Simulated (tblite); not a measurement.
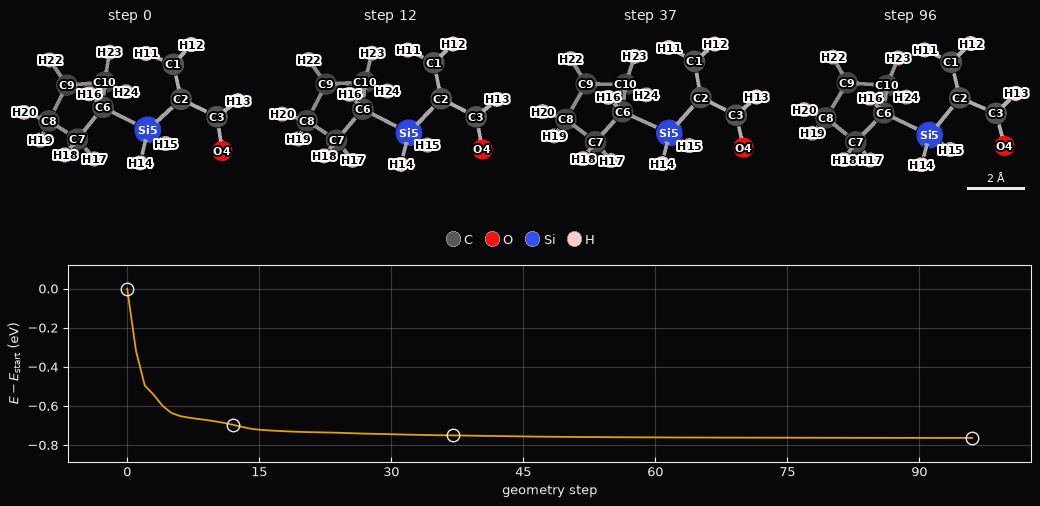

Frames of a relaxation of C$_{8}$H$_{14}$OSi, marked on the history of the run. Style: ball-and-stick. Shown at a tilt.

These are results of GFN2-xTB geometry optimisation, gas phase (tblite 0.8.0), not measurements. 

> What happens along the run?

The atom that moves furthest after the best rigid fit is an H atom (0.39 Å). Largest moves by element: H 0.39 Å, O 0.22 Å, C 0.22 Å, Si 0.20 Å. Among the contacts that change: C–Si 1.821 → 1.898 Å, C–Si 1.839 → 1.902 Å, C–O 1.269 → 1.206 Å, C–C 1.293 → 1.332 Å. Among the angles between lasting bonds that change: Si–C–C 106.1° → 112.9°, C–C–Si 121.6° → 128.4°, C–C–O 116.9° → 122.8°. The energy falls by 0.763 eV in 96 geometry steps. Cost: 1.1 s on 1 thread of Intel(R) Xeon(R) Platinum 8488C (shared host). From step 0 to 12: an H atom moves most (0.15 Å), energy −0.696 eV. From step 12 to 37: an H atom moves most (0.17 Å), energy −0.054 eV. From step 37 to 96: an H atom moves most (0.17 Å), energy −0.013 eV.
